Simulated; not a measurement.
# Where La sits on Zr(0001)

La atoms on one face of a Zr(0001) slab of four planes, one for every four atoms of the outermost plane. The atoms were relaxed with PBE. Deeper planes are drawn paler.

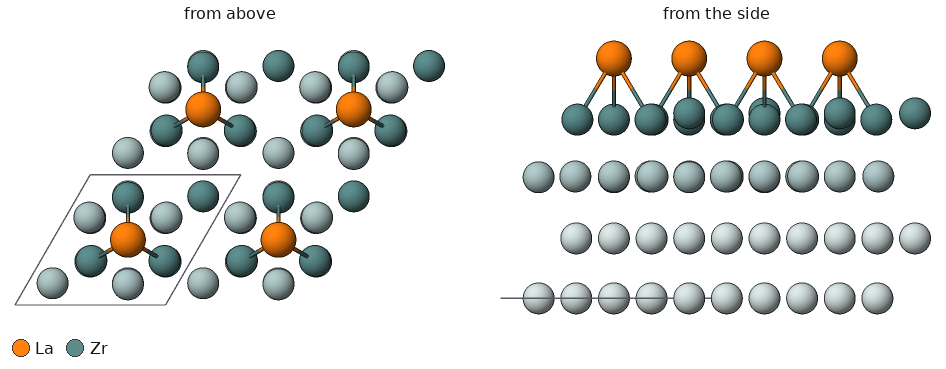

Each La sits in a hollow between three atoms, 2.55 Å above the outermost plane of Zr, with La–Zr distances of 3.18 Å. No atom of the second plane lies below it, which makes it the fcc hollow. Whether another site would be lower in energy isn't told by this run.

The run (relaxation of atoms and DOS, PBE, LaZr16, 17 atoms, k-mesh 6×6×1, cutoff 420 eV) took 5.6 min on 4 threads of Arm Neoverse V1, shared host.
